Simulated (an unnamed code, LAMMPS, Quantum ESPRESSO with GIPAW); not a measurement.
# From 17O NMR to local structure in Si7B2Li2O18

The model is a borosilicate glass of 29 atoms, Si7B2Li2O18, relaxed by DFT. Its 17O parameters were calculated by GIPAW (PBE, shifts against liquid water), field gradients by PAW.

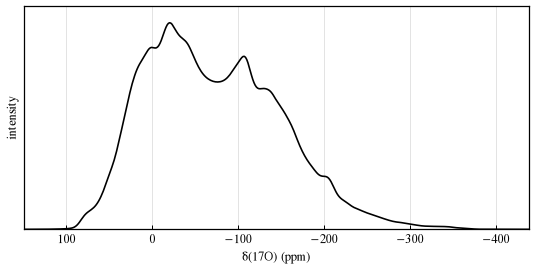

Simulated spectrum: 17O fast MAS, 7.05 T (40.7 MHz), central transition to second order, lines broadened by 12 ppm; rigid lattice, with dipolar and J couplings and satellite transitions left out. Well-separated maxima, weaker and overlapping ones left out (ppm: height): -20: 1.00, -107: 0.84.

```
line  δ_iso (ppm)  span on the shift scale (ppm)  |C_Q| (MHz)   η_Q
   1         85.8                          185.7         3.44  0.58
   2         73.9                           87.0         5.94  0.36
   3         70.7                           95.0         5.88  0.58
   4         70.4                           62.0         5.58  0.17
   5         67.0                           81.6         5.84  0.39
   6         62.6                          101.4         6.46  0.74
   7         51.8                           56.6         5.92  0.30
   8         48.4                           54.5         5.53  0.57
   9         47.7                           67.8         5.96  0.22
  10         46.7                           70.2         6.28  0.14
  11         45.5                           61.8         5.88  0.18
  12         45.4                           50.3         5.53  0.49
  13         45.4                           63.2         5.94  0.34
  14         42.6                           59.3         2.85  0.51
  15         40.9                           77.7         6.75  0.11
  16         40.1                           62.8         6.04  0.30
  17         39.6                           58.4         5.71  0.39
  18         38.2                           82.0         6.59  0.04
```

Q: Sort the O atoms by their surroundings.

In the model: non-bridging B-O: line 1; bridging B-O-Si: lines 2, 3, 4, 5, 6; bridging Si-O-Si: lines 7, 8, 9, 10, 11, 12, 13, 15, 16, 17, 18; non-bridging Si-O: line 14. The classes stand apart in shift or in quadrupolar coupling.

```
atom       surroundings    further  mean bond (Å)  bridge angle (°)  δ_iso (ppm)
 O16   non-bridging B-O  near 2 Li          1.329                 -         85.8
 O25    bridging B-O-Si          -          1.511               136         73.9
 O17    bridging B-O-Si  near 1 Li          1.526               136         70.7
 O19    bridging B-O-Si          -          1.521               122         70.4
 O26    bridging B-O-Si          -          1.523               130         67.0
 O21    bridging B-O-Si          -          1.502               137         62.6
 O20   bridging Si-O-Si  near 1 Li          1.652               134         51.8
 O12   bridging Si-O-Si  near 1 Li          1.653               124         48.4
 O23   bridging Si-O-Si          -          1.625               145         47.7
 O29   bridging Si-O-Si          -          1.628               150         46.7
 O24   bridging Si-O-Si          -          1.625               141         45.5
 O18   bridging Si-O-Si          -          1.636               126         45.4
 O14   bridging Si-O-Si          -          1.636               139         45.4
 O28  non-bridging Si-O  near 2 Li          1.582                 -         42.6
 O22   bridging Si-O-Si          -          1.616               178         40.9
 O13   bridging Si-O-Si          -          1.640               139         40.1
 O27   bridging Si-O-Si          -          1.636               127         39.6
 O15   bridging Si-O-Si          -          1.624               160         38.2
```

Non-bridging oxygens have smaller couplings than bridging ones (mean P_Q 3.3 against 6.1 MHz), as their bonds to the modifiers are more ionic. A cell this small, quenched at 100 K/ps, samples local units but gives no reliable shares of them. In tests on four oxide crystals this set-up gave field gradients 4 to 9 % above those of a second PAW code at oxygen, and 6 % below at Al in corundum. The k mesh (2×2×2, shifted) is coarse and was not converged for this cell. The reference line of 17O has a scatter of 5.0 ppm.

Measured cost of this study's runs, whether or not they are used above (PBE, Li2Si7B2O18, 29 atoms, k-mesh 2×2×2), on shared hosts:

| program | run | cutoff | hardware | wall time |
| --- | --- | --- | --- | --- |
| unnamed code | SCF and fields at the nuclei | 420 eV | 4 threads of Arm Neoverse V1 | 11 s |

Each time is that of one step. Some steps read the files of earlier runs, which need not all be listed here.

[Logs are printed without paths, hosts, clocks, repeated set-up lines and the standing remarks that a program may print on its own settings, such as how far it seeks lower states.]

[Hosts, paths, dates, database ids (printed as entryN), source tags and the programs' standing remarks are cut or masked in the printed files.]

[Where a shifted k mesh is named, it is that of the shielding runs; field gradients and relaxations by the unnamed code can have run on the unshifted mesh.]

[This study's Quantum ESPRESSO runs used a patched development version (8.0dev).]
